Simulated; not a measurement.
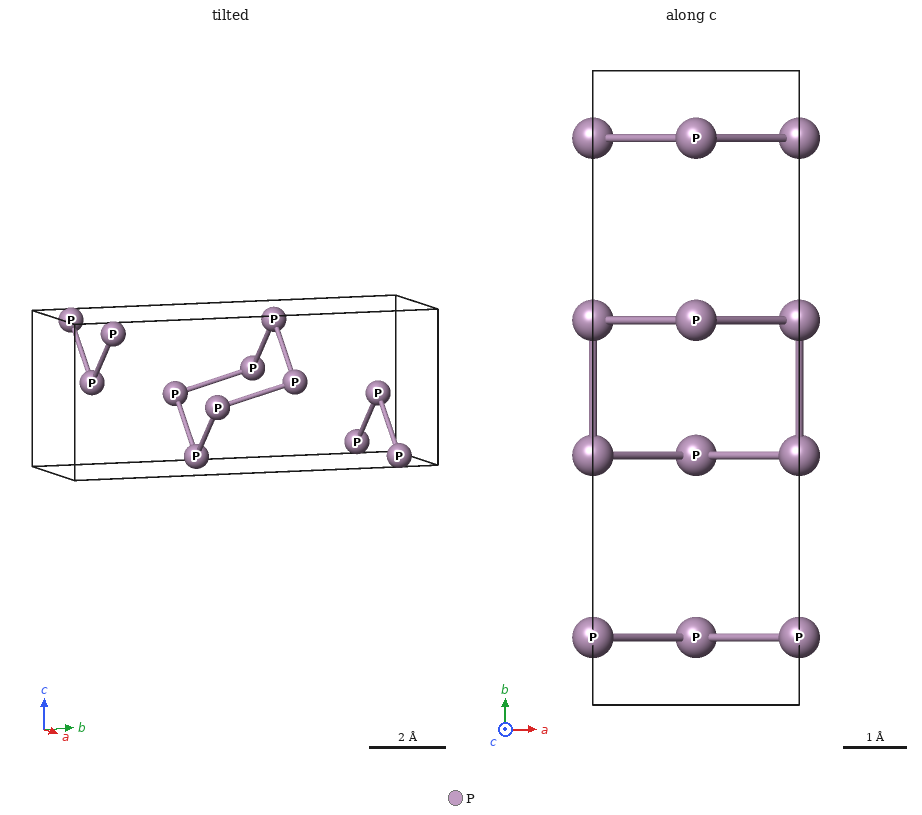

An orthographic ball-and-stick view of the structure, slightly off an axis and along the c axis. The box is the conventional unit cell; atoms on or close to its faces, edges and corners are drawn wherever they repeat.

Cell constants: a = 3.307 Å, b = 10.162 Å, c = 4.140 Å, α = 90.00°, β = 90.00°, γ = 90.00°.

Sticks mark P–P up to 2.48 Å (cut-off distances).

How many atoms belong to the cell?

Answer. 8 (phosphorus), counting shared atoms by their share.

What lattice type does the structure have?

Answer. Base-centred orthorhombic.

Give the space group.

Answer. Cmce (No. 64), with P on 8f.

Does the bonding give isolated units, chains, sheets or a framework?

Answer. The contacts within bonding distance build P layers parallel to (010).

The initial geometry was a structure type known for this element. Earlier steps of the study may have refined or changed the cell and positions. It was the input of a calculation with the program.

Cost: the LDA single point behind this (4 atoms in its input) took 59 s of wall time on 4 threads (processor not recorded). The program was a development build.
